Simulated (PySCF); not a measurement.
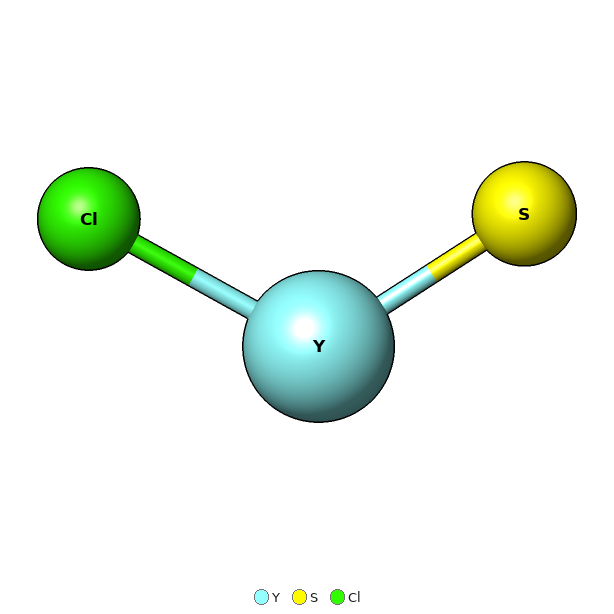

The species is neutral and a spin singlet. The computed structure is the end point of a PBE0/def2-TZVP with core potentials optimisation. Properties computed with RKS-based PBE0, Y def2-TZVP with ECP28, S def2-TZVP, Cl def2-TZVP; scalar-relativistic core potentials; density fitting (PySCF 2.14.0).

Question: Estimate the ideal-gas entropy at 298 K (rigid rotor, harmonic).

Answer: 307.3 J/(mol K).

Question: Give the HOMO energy (Kohn–Sham orbital) at this level.

Answer: −6.34 eV.

Question: Give the dipole moment at this level.

Answer: 7.79 D.

Question: What is the mean static polarisability?

Answer: 73.1 bohr³.

The search tried a few shapes and spins; others may lie lower.

Timing: the PySCF run behind this (3 atoms in its input) took 40 s (wall time) on 2 threads of Arm Neoverse V2. The host was shared with other jobs, which can slow a run.
